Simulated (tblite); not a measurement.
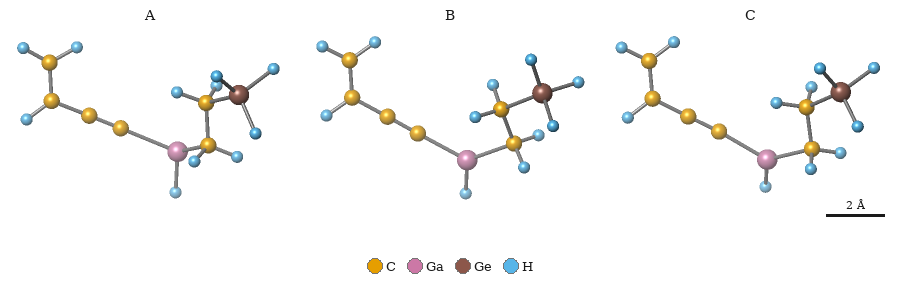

3 geometries from one relaxation of C$_{6}$H$_{11}$GaGe, in shuffled order. The picture is a ball-and-stick view, seen from a free direction.

The calculation used GFN2-xTB geometry optimisation, gas phase in tblite 0.8.0. 

Order the frames from highest to lowest energy.

A, C, B. They are steps 0, 56, 115, at +1.463 eV, +0.073 eV relative to the last. After 115 geometry steps the energy has fallen by 1.463 eV. The largest moves after the best rigid fit, 1.10 Å, are those of H atoms. Largest moves by element: H 1.10 Å, Ga 0.50 Å, C 0.46 Å, Ge 0.16 Å. Near-neighbour distances that change, for instance: C–Ga 1.800 → 2.046 Å, C–Ga 2.198 → 1.965 Å, Ga–H 1.688 → 1.588 Å, Ge–H 1.573 → 1.497 Å. Bond angles that change, for instance: C–Ga–C 106.3° → 118.2°, C–C–C 115.4° → 123.3°, C–C–H 122.3° → 115.4°. Among other motions, groups turn about C–Ge by about 55°. Cost: 1.7 s on 1 thread of Arm Neoverse N1, with other jobs on the host.
